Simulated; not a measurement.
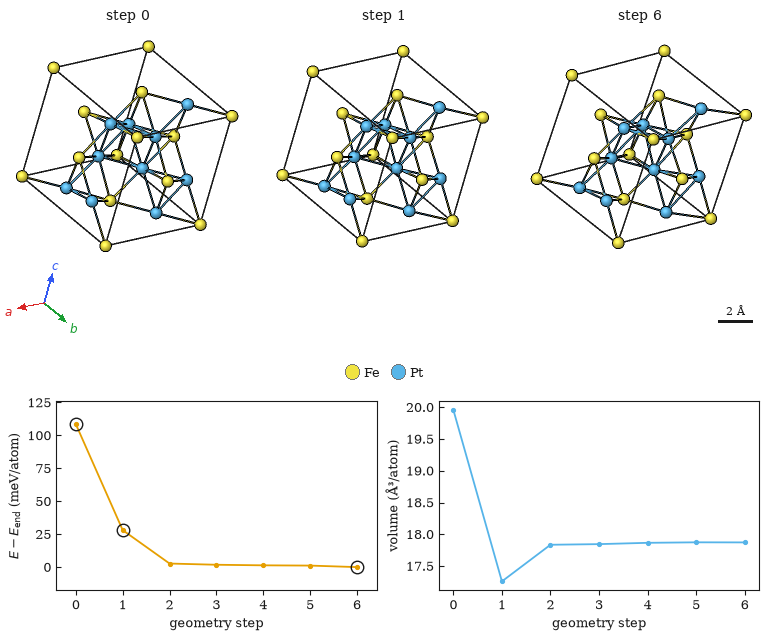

Frames of a relaxation of solid FePt₂ (a generated structure, set up in P1) (coarse preliminary run), marked on the history of the run. Style: ball-and-stick. Shown: the cell of the calculation, from a free direction.

Case: 4 of 12 Pt atoms taken out at random.

Method: DFT PBE, scalar-relativistic, plane waves, PAW. Set-up: plane-wave cutoff 420 eV; k-point mesh 3 × 3 × 3; occupations gaussian; smearing width 0.1 eV; collinear spin; cell and atoms relaxed; force threshold 0.04 eV/Å; at most 50 steps.

### Describe the path.

The run was cut off at its time limit before the relaxation converged, so the last structure is only a point on the way. The energy falls by 109 meV per atom in 6 geometry steps. Largest force component: 0.73 eV/Å at the start, 0.25 eV/Å at the end. Pressure: −11.20 GPa at the start and −0.05 GPa at the end. A Pt atom moves most relative to the cell: 0.25 Å roughly along [3 2 0]. By element the largest moves are Pt 0.25 Å, Fe 0.14 Å. The volume changes by −10.4 %, with a 6.776 → 6.547 Å (−3.4 %), b 6.776 → 6.543 Å (−3.4 %), c 6.776 → 6.541 Å (−3.5 %), α 109.5° → 105.6°, β 109.5° → 114.2°, γ 109.5° → 108.7°. Some distances before and after: Fe–Pt 2.822 → 2.568 Å, Pt–Pt 2.755 → 3.006 Å, Fe–Pt 2.777 → 2.547 Å, Fe–Pt 2.793 → 2.571 Å. The space group stays P1 (No. 1). From step 0 to 1: a Pt atom moves most (0.08 Å), volume −13.5 %, energy −80.4 meV per atom. From step 1 to 6: a Pt atom moves most (0.20 Å), volume +3.6 %, energy −28.1 meV per atom.

The PBE cell relaxation behind this (12 atoms in its input) was stopped at its time limit after 6.6 min of wall time on 4 threads of Intel Xeon Platinum 8259CL (Skylake/Cascade Lake), with a peak memory of 1.4 GiB. Command: `dft run input.yaml --threads 4 --pin off --max-ram 9216MiB --backend cpu --events-out ev --progress --plain --runs-dir out`. The host was shared, so the time is rough. The program was a development build.
